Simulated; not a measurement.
# CH$_{5}$FNSi: geometry relaxation

System: CH$_{5}$FNSi, multiplicity 2.
Method: wB97X-V/def2-SVP, UKS.

Figures and captions count atoms from 1; the log counts them from 0 in places.

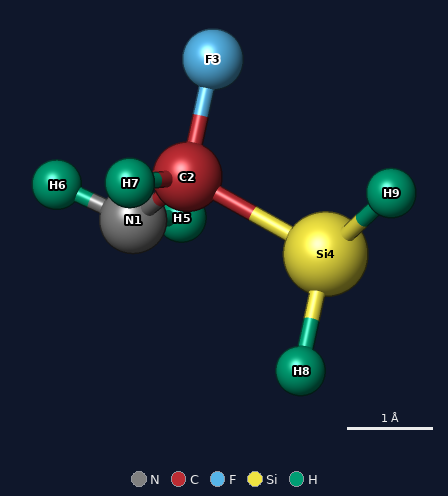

*The input geometry (ball-and-stick view, seen at a tilt; atoms are numbered from 1 in the order of the input).*

Input file
```yaml
crystal:
  periodic: [false, false, false]
  atoms:
    - {symbol: N, position_ang: [-0.709300, 1.106200, -0.683700]}
    - {symbol: C, position_ang: [0.455500, 0.478500, -0.215300]}
    - {symbol: F, position_ang: [1.309800, 0.039200, -1.266300]}
    - {symbol: Si, position_ang: [0.043500, -1.040200, 0.858700]}
    - {symbol: H, position_ang: [-1.314600, 0.492200, -1.210300]}
    - {symbol: H, position_ang: [-0.533600, 1.953500, -1.206700]}
    - {symbol: H, position_ang: [1.050900, 1.206200, 0.345400]}
    - {symbol: H, position_ang: [-0.551100, -0.588800, 2.142400]}
    - {symbol: H, position_ang: [1.274200, -1.825900, 1.121100]}
basis:
  gaussian:
    orbitals: def2-SVP
hamiltonian:
  xc: {name: wB97X-V}
relax: {}
magnetization:
  spin_polarized: true
  initial_magnetization: 1
```

Run on 1 thread of Intel Xeon (Granite Rapids), 32 GiB of memory available, shared host.

Launched with:
```bash
dft run input.yaml --threads 1 --pin off --max-ram 3480MiB --events-out events.jsonl --progress --plain --runs-dir runs
```

Output
```
The last accepted step is kept in runs//last_step.txt (removed where the run ends without a failure and the disk answers)
Functional definition: wB97X-V
  name "wB97X-V"
  parameter omega = 0.3/bohr
  parameter cx = 0.167
  parameter cx1 = 0.603
  parameter cx2 = 1.194
  parameter css0 = 0.556
  parameter css1 = -0.257
  parameter cos0 = 1.219
  parameter cos1 = -1.850
  parameter b = 6.0
  parameter c = 0.01
  exchange = spin_sum(e_x_unif_sr(omega)*poly(b97_u_x, 1 - cx, cx1, cx2)) + cx*exact_x_sr(omega) + exact_x_lr(omega)
  correlation = spin_sum(e_c_pw_same_spin*poly(b97_u_same, css0, css1))
      + integral(e_c_pw_opposite_spin*poly(b97_u_opposite, cos0, cos1)) + vv10(b, c)
914 factors; integrals over basis functions are off by at most 3.6e-4 eV
298 factors; integrals over basis functions are off by at most 4.4e-7 eV
mean field evaluation 1: about -13188.8865 eV, gradient 2.6e1 eV
mean field evaluation 2: about -13189.9890 eV, gradient 2.1e1 eV
mean field evaluation 4: about -13191.6003 eV, gradient 9.4e-1 eV
mean field evaluation 8: about -13191.6224 eV, gradient 5.1e-2 eV
mean field evaluation 16: about -13191.6224 eV, gradient 3.9e-5 eV
mean field -13191.62242446 eV, -484.7831824960 hartree, gradient 3.9e-5 eV, S^2 0.751178; 0 other end points of the search recorded, 0 dependent functions left out
the calculation of the forces begins
reference -13191.62242334 eV, -484.7831824549 hartree; 21, 20 occupied and 64, 65 virtual orbitals, 914 factors
relax step   1: F+E_penalty+E_count = -13191.62242446 eV  Δ(F+E_penalty+E_count) = +0.000e0 eV  max|allowed force component| = 5.770e-1 eV/Å  Δτ_max = 0.0000 Å  (29 SCF iters, accepted)
these checks for a lower state are left out or cut short: starts, cluster_reference, orbital_swaps, neighbouring_geometries, increment
914 factors; integrals over basis functions are off by at most 3.7e-4 eV
298 factors; integrals over basis functions are off by at most 4.5e-7 eV
mean field -13191.63642105 eV, -484.7836968611 hartree, gradient 6.3e-5 eV, S^2 0.751260; 0 other end points of the search recorded, 0 dependent functions left out
the calculation of the forces begins
reference -13191.63641992 eV, -484.7836968198 hartree; 21, 20 occupied and 64, 65 virtual orbitals, 914 factors
relax step   2: F+E_penalty+E_count = -13191.63642105 eV  Δ(F+E_penalty+E_count) = -1.400e-2 eV  max|allowed force component| = 2.305e-1 eV/Å  Δτ_max = 0.0319 Å  (31 SCF iters, accepted)
these checks for a lower state are left out or cut short: starts, cluster_reference, orbital_swaps, neighbouring_geometries, increment
914 factors; integrals over basis functions are off by at most 3.7e-4 eV
298 factors; integrals over basis functions are off by at most 4.5e-7 eV
mean field -13191.63900435 eV, -484.7837917958 hartree, gradient 2.5e-5 eV, S^2 0.751241; 0 other end points of the search recorded, 0 dependent functions left out
the calculation of the forces begins
reference -13191.63900322 eV, -484.7837917544 hartree; 21, 20 occupied and 64, 65 virtual orbitals, 914 factors
relax step   3: F+E_penalty+E_count = -13191.63900435 eV  Δ(F+E_penalty+E_count) = -2.583e-3 eV  max|allowed force component| = 1.278e-1 eV/Å  Δτ_max = 0.0125 Å  (28 SCF iters, accepted)
these checks for a lower state are left out or cut short: starts, cluster_reference, orbital_swaps, neighbouring_geometries, increment
914 factors; integrals over basis functions are off by at most 3.7e-4 eV
298 factors; integrals over basis functions are off by at most 4.5e-7 eV
mean field evaluation 32: about -13191.6399 eV, gradient 1.9e-3 eV
mean field -13191.63994894 eV, -484.7838265090 hartree, gradient 2.6e-5 eV, S^2 0.751233; 0 other end points of the search recorded, 0 dependent functions left out
the calculation of the forces begins
reference -13191.63994782 eV, -484.7838264676 hartree; 21, 20 occupied and 64, 65 virtual orbitals, 914 factors
relax step   4: F+E_penalty+E_count = -13191.63994894 eV  Δ(F+E_penalty+E_count) = -9.446e-4 eV  max|allowed force component| = 3.855e-2 eV/Å  Δτ_max = 0.0157 Å  (28 SCF iters, accepted)
these checks for a lower state are left out or cut short: starts, cluster_reference, orbital_swaps, neighbouring_geometries, increment
914 factors; integrals over basis functions are off by at most 3.7e-4 eV
298 factors; integrals over basis functions are off by at most 4.5e-7 eV
mean field -13191.64031351 eV, -484.7838399065 hartree, gradient 2.0e-5 eV, S^2 0.751231; 0 other end points of the search recorded, 0 dependent functions left out
the calculation of the forces begins
reference -13191.64031239 eV, -484.7838398653 hartree; 21, 20 occupied and 64, 65 virtual orbitals, 914 factors
relax step   5: F+E_penalty+E_count = -13191.64031351 eV  Δ(F+E_penalty+E_count) = -3.646e-4 eV  max|allowed force component| = 2.923e-2 eV/Å  Δτ_max = 0.0136 Å  (28 SCF iters, accepted)
these checks for a lower state are left out or cut short: starts, cluster_reference, orbital_swaps, neighbouring_geometries, increment
914 factors; integrals over basis functions are off by at most 3.7e-4 eV
298 factors; integrals over basis functions are off by at most 4.5e-7 eV
mean field -13191.64051022 eV, -484.7838471354 hartree, gradient 6.2e-5 eV, S^2 0.751237; 0 other end points of the search recorded, 0 dependent functions left out
the calculation of the forces begins
reference -13191.64050910 eV, -484.7838470942 hartree; 21, 20 occupied and 64, 65 virtual orbitals, 914 factors
relax step   6: F+E_penalty+E_count = -13191.64051022 eV  Δ(F+E_penalty+E_count) = -1.967e-4 eV  max|allowed force component| = 1.944e-2 eV/Å  Δτ_max = 0.0227 Å  (31 SCF iters, accepted)
these checks for a lower state are left out or cut short: starts, cluster_reference, orbital_swaps, neighbouring_geometries, increment
914 factors; integrals over basis functions are off by at most 3.7e-4 eV
298 factors; integrals over basis functions are off by at most 4.5e-7 eV
mean field -13191.64054900 eV, -484.7838485607 hartree, gradient 9.8e-6 eV, S^2 0.751234; 0 other end points of the search recorded, 0 dependent functions left out
the calculation of the forces begins
reference -13191.64054788 eV, -484.7838485195 hartree; 21, 20 occupied and 64, 65 virtual orbitals, 914 factors
relax step   7: F+E_penalty+E_count = -13191.64054900 eV  Δ(F+E_penalty+E_count) = -3.879e-5 eV  max|allowed force component| = 1.012e-2 eV/Å  Δτ_max = 0.0047 Å  (28 SCF iters, accepted)
these checks for a lower state are left out or cut short: starts, cluster_reference, orbital_swaps, neighbouring_geometries, increment
914 factors; integrals over basis functions are off by at most 3.7e-4 eV
298 factors; integrals over basis functions are off by at most 4.4e-7 eV
mean field -13191.64056647 eV, -484.7838492027 hartree, gradient 4.4e-5 eV, S^2 0.751235; 0 other end points of the search recorded, 0 dependent functions left out
the calculation of the forces begins
reference -13191.64056535 eV, -484.7838491615 hartree; 21, 20 occupied and 64, 65 virtual orbitals, 914 factors
relax step   8: F+E_penalty+E_count = -13191.64056647 eV  Δ(F+E_penalty+E_count) = -1.747e-5 eV  max|allowed force component| = 8.023e-3 eV/Å  Δτ_max = 0.0022 Å  (24 SCF iters, accepted)
914 factors; integrals over basis functions are off by at most 3.7e-4 eV
298 factors; integrals over basis functions are off by at most 4.4e-7 eV
mean field evaluation 64: about -13191.6396 eV, gradient 3.2e-1 eV
```

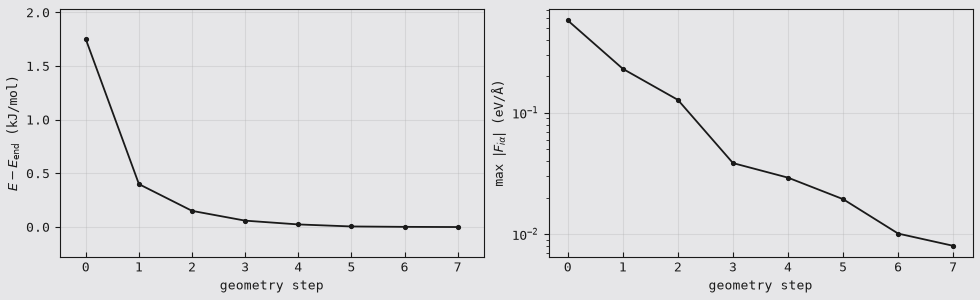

*Progress of the relaxation, step by step (the first geometry is step 0 here and step 1 in the log).*

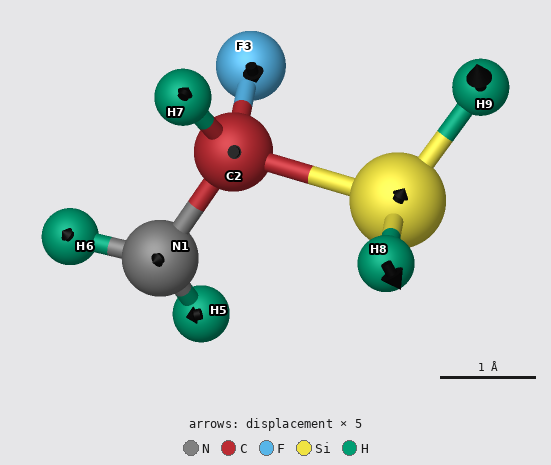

*The starting structure with the displacements as black arrows, magnified 5 times (ball-and-stick view, seen at a tilt). The two geometries are laid on each other by the best rigid fit.*

The energy falls by 1.75 kJ/mol in 7 geometry steps. Largest force component: 0.58 eV/Å at the start, 0.008 eV/Å at the end. H9 moves most after the best rigid fit: 0.076 Å. By element the largest moves are H 0.076 Å, F 0.050 Å, Si 0.032 Å, N 0.024 Å, C 0.022 Å. Distances before and after: C2–H7 1.095 → 1.107 Å, C2–Si4 1.905 → 1.918 Å, C2–F3 1.424 → 1.411 Å, N1–C2 1.404 → 1.414 Å. (Atoms are counted from 1 in the order of the input.)

```
mean field -13191.64056647 eV, -484.7838492027 hartree, gradient 4.4e-5 eV, S^2 0.751235; 1 other end points of the search recorded, 0 dependent functions left out
the calculation of the forces begins
reference -13191.64056535 eV, -484.7838491615 hartree; 21, 20 occupied and 64, 65 virtual orbitals, 914 factors
Total energy: -13191.64056535 eV, -484.7838491615 hartree
Atom 0 at    -0.718721     1.125294    -0.671759 Å, force    -0.001261     0.000335    -0.000841 eV/Å
Atom 1 at     0.454032     0.468249    -0.234655 Å, force     0.003053     0.008023     0.001039 eV/Å
Atom 2 at     1.272408     0.017989    -1.292864 Å, force     0.000654    -0.001089    -0.000301 eV/Å
Atom 3 at     0.071101    -1.050253     0.872246 Å, force    -0.000834    -0.003272     0.002438 eV/Å
Atom 4 at    -1.323830     0.521658    -1.225454 Å, force    -0.001596     0.000474    -0.000681 eV/Å
Atom 5 at    -0.521489     1.973725    -1.200588 Å, force     0.001193    -0.002191     0.001573 eV/Å
Atom 6 at     1.071861     1.191384     0.332398 Å, force    -0.001711    -0.002370    -0.002125 eV/Å
Atom 7 at    -0.605900    -0.625129     2.134664 Å, force     0.000389    -0.000030    -0.001174 eV/Å
Atom 8 at     1.325838    -1.802016     1.171311 Å, force     0.000113     0.000120     0.000072 eV/Å
Dipole moment:    -0.174057     0.180742    -0.022348 e Å
```

Trajectory as extended XYZ (Å, eV, eV/Å), 8 frames, from step=1 to step=8
```
9
Properties=species:S:1:pos:R:3:forces:R:3 step=1 energy=-13191.62242
N    -0.7093    1.1062   -0.6837   -0.1343   0.1277   0.3092
C     0.4555    0.4785   -0.2153    0.1010  -0.2954  -0.5770
F     1.3098    0.0392   -1.2663   -0.1051   0.0126   0.1741
Si    0.0435   -1.0402    0.8587    0.0761  -0.0255   0.0534
H    -1.3146    0.4922   -1.2103   -0.1856  -0.1795  -0.2091
H    -0.5336    1.9535   -1.2067    0.0580   0.2670  -0.1810
H     1.0509    1.2062    0.3454    0.2021   0.2282   0.2682
H    -0.5511   -0.5888    2.1424   -0.1427   0.0130   0.1505
H     1.2742   -1.8259    1.1211    0.1305  -0.1480   0.0116
9
Properties=species:S:1:pos:R:3:forces:R:3 step=2 energy=-13191.63642
N    -0.7158    1.1161   -0.6907   -0.0739   0.0231   0.1353
C     0.4511    0.4786   -0.2259    0.1919  -0.0846  -0.2305
F     1.3031    0.0315   -1.2706   -0.1256   0.0221   0.1358
Si    0.0672   -1.0348    0.8794   -0.0876  -0.1049  -0.0113
H    -1.3223    0.5051   -1.2299   -0.0318  -0.0450  -0.0633
H    -0.5338    1.9698   -1.2117    0.0347   0.0496  -0.0524
H     1.0533    1.2074    0.3428    0.0478   0.0995   0.0637
H    -0.5699   -0.6060    2.1603    0.0113   0.0103   0.0096
H     1.2924   -1.8468    1.1318    0.0333   0.0300   0.0131
9
Properties=species:S:1:pos:R:3:forces:R:3 step=3 energy=-13191.63900
N    -0.7171    1.1179   -0.6875   -0.0681   0.0432   0.0335
C     0.4520    0.4776   -0.2272    0.1278  -0.0497  -0.0684
F     1.2960    0.0251   -1.2700   -0.0603   0.0238   0.0485
Si    0.0634   -1.0403    0.8765   -0.0205  -0.0288   0.0132
H    -1.3222    0.5070   -1.2324    0.0195   0.0070  -0.0132
H    -0.5310    1.9716   -1.2109    0.0111  -0.0146  -0.0142
H     1.0576    1.2086    0.3429   -0.0178   0.0031   0.0007
H    -0.5726   -0.6098    2.1588    0.0039  -0.0035  -0.0062
H     1.2992   -1.8369    1.1352    0.0044   0.0195   0.0062
9
Properties=species:S:1:pos:R:3:forces:R:3 step=4 energy=-13191.63995
N    -0.7185    1.1209   -0.6838   -0.0385   0.0250   0.0027
C     0.4521    0.4745   -0.2296    0.0336  -0.0090   0.0213
F     1.2874    0.0223   -1.2741   -0.0059   0.0050  -0.0116
Si    0.0626   -1.0446    0.8762    0.0151   0.0038   0.0097
H    -1.3210    0.5122   -1.2351    0.0202   0.0118   0.0012
H    -0.5264    1.9724   -1.2097    0.0050  -0.0211  -0.0005
H     1.0594    1.2046    0.3414   -0.0196  -0.0232  -0.0121
H    -0.5775   -0.6158    2.1572   -0.0020  -0.0015  -0.0125
H     1.3073   -1.8257    1.1428   -0.0077   0.0093   0.0017
9
Properties=species:S:1:pos:R:3:forces:R:3 step=5 energy=-13191.64031
N    -0.7198    1.1229   -0.6794   -0.0049   0.0036  -0.0005
C     0.4522    0.4716   -0.2312   -0.0191   0.0052   0.0292
F     1.2807    0.0214   -1.2803    0.0101  -0.0003  -0.0191
Si    0.0645   -1.0473    0.8757    0.0174   0.0090  -0.0001
H    -1.3202    0.5163   -1.2351    0.0085   0.0043   0.0033
H    -0.5231    1.9722   -1.2072    0.0025  -0.0088   0.0023
H     1.0615    1.1991    0.3402   -0.0038  -0.0151  -0.0108
H    -0.5846   -0.6180    2.1517   -0.0029  -0.0016  -0.0071
H     1.3142   -1.8173    1.1509   -0.0080   0.0036   0.0028
9
Properties=species:S:1:pos:R:3:forces:R:3 step=6 energy=-13191.64051
N    -0.7193    1.1251   -0.6729   -0.0112  -0.0169  -0.0006
C     0.4534    0.4692   -0.2346    0.0101  -0.0001   0.0194
F     1.2733    0.0202   -1.2917    0.0050  -0.0004  -0.0023
Si    0.0714   -1.0496    0.8728   -0.0168  -0.0007   0.0024
H    -1.3230    0.5202   -1.2271    0.0010   0.0112  -0.0007
H    -0.5204    1.9729   -1.2018   -0.0061   0.0065  -0.0072
H     1.0683    1.1936    0.3339    0.0093  -0.0036  -0.0047
H    -0.6011   -0.6233    2.1373    0.0002   0.0003  -0.0030
H     1.3227   -1.8075    1.1695    0.0084   0.0037  -0.0033
9
Properties=species:S:1:pos:R:3:forces:R:3 step=7 energy=-13191.64055
N    -0.7193    1.1244   -0.6719    0.0038   0.0101   0.0023
C     0.4541    0.4687   -0.2344   -0.0023  -0.0052  -0.0077
F     1.2725    0.0188   -1.2927    0.0043  -0.0022  -0.0022
Si    0.0709   -1.0500    0.8721    0.0022  -0.0056   0.0060
H    -1.3232    0.5211   -1.2274    0.0031  -0.0028   0.0048
H    -0.5224    1.9737   -1.1995    0.0009   0.0004   0.0005
H     1.0723    1.1914    0.3328   -0.0089   0.0036  -0.0018
H    -0.6043   -0.6237    2.1351   -0.0019  -0.0003   0.0003
H     1.3247   -1.8036    1.1712   -0.0012   0.0020  -0.0023
9
Properties=species:S:1:pos:R:3:forces:R:3 step=8 energy=-13191.64057
N    -0.7187    1.1253   -0.6718   -0.0013   0.0003  -0.0008
C     0.4540    0.4682   -0.2347    0.0031   0.0080   0.0010
F     1.2724    0.0180   -1.2929    0.0007  -0.0011  -0.0003
Si    0.0711   -1.0503    0.8722   -0.0008  -0.0033   0.0024
H    -1.3238    0.5217   -1.2255   -0.0016   0.0005  -0.0007
H    -0.5215    1.9737   -1.2006    0.0012  -0.0022   0.0016
H     1.0719    1.1914    0.3324   -0.0017  -0.0024  -0.0021
H    -0.6059   -0.6251    2.1347    0.0004   0.0000  -0.0012
H     1.3258   -1.8020    1.1713    0.0001   0.0001   0.0001
```

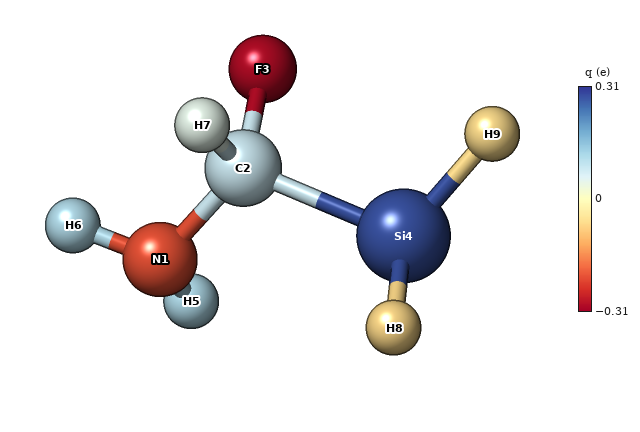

*Mulliken charges, as the colour of each atom (ball-and-stick view, seen at a tilt; atoms are numbered from 1 in the order of the input).*

By element: N −0.21, C +0.08, F −0.29, Si +0.28 and H −0.07 to +0.11 e.

Summary

| quantity | value |
| --- | --- |
| outcome | converged |
| total energy | −484.783849 hartree |
| basis functions | 85 |
| largest force | 0.009 eV/Å |
| ⟨S²⟩ | 0.751 |
| SCF solution under orbital rotations | stable |
| dipole moment | 1.21 D |
| wall time | 66 s |
| peak memory | 0.36 GiB |
